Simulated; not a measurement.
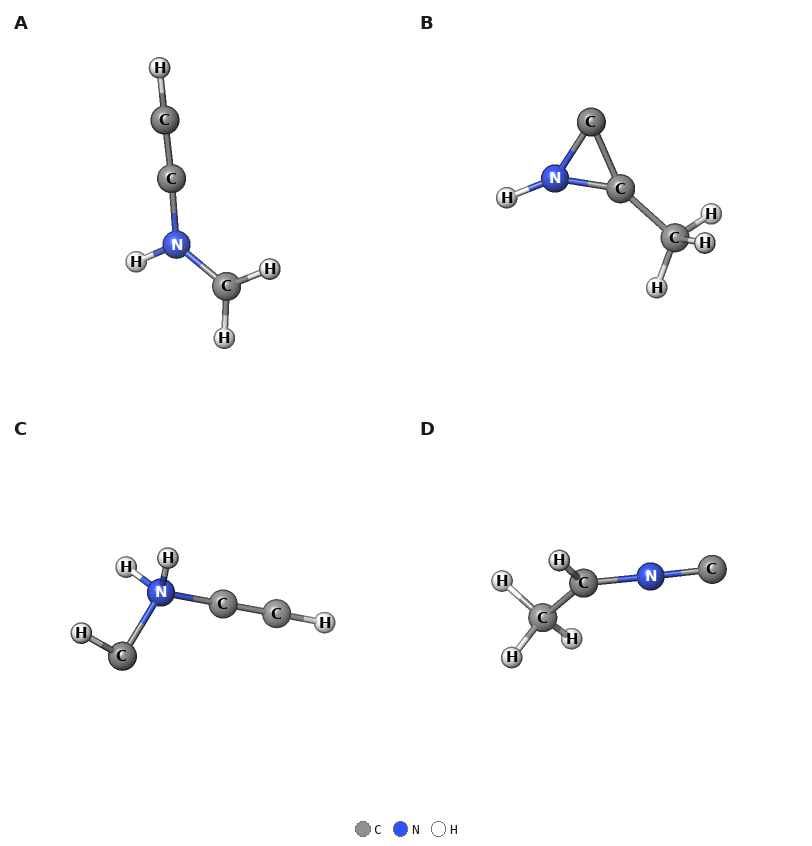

4 stationary structures of one formula. The species has charge +1 and is a spin singlet. Geometries: PBE0-D4/def2-TZVP. Electronic energies: RHF-CCSD(T) (frozen core)/def2-TZVPP, without zero-point energy. No frequency run is at hand to confirm each as a minimum. Each is one conformer, not always the lowest.

**Which structure is the most stable?**

A is lowest (Cs); D lies 0.834 eV above it (Cs), B lies 1.722 eV above it (Cs), C lies 4.325 eV above it.

Time and hardware: 4 timed runs behind this (CCSD(T)/def2-TZVPP; inputs of 8 atoms) took 29 to 31 s of wall time each, on 2 threads of Arm Neoverse V2. The hosts were shared, so the times are rough. The program was a development build.
